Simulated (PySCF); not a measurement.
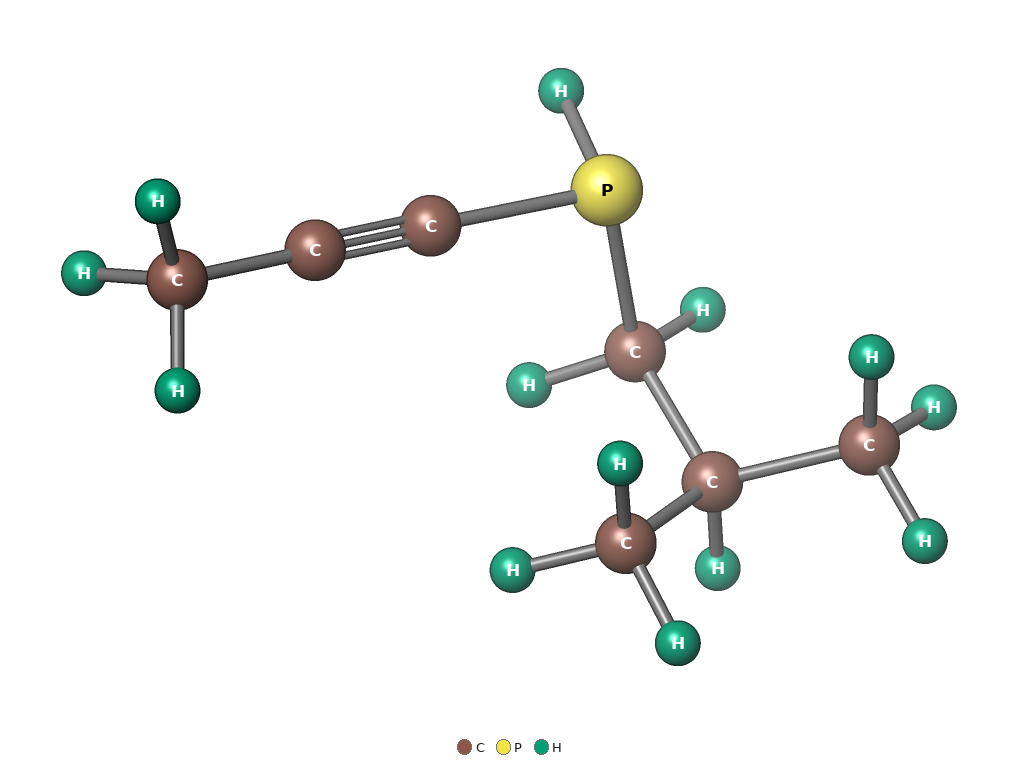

Orthographic view. Atoms fade into the background with distance from the viewer. The computed structure is the end point of a PBE0-D3(BJ)/def2-SVP optimisation. No frequency run is at hand to confirm it as a minimum.

### Write the InChI string.

InChI=1S/C7H13P/c1-4-5-8-6-7(2)3/h7-8H,6H2,1-3H3/t8-/m0/s1

The PBE0-D3(BJ)/def2-SVP geometry optimisation behind this (21 atoms in its input) took 1.9 min on one thread of Arm Neoverse V1, with a peak memory of 0.89 GiB. The host was shared with other jobs.
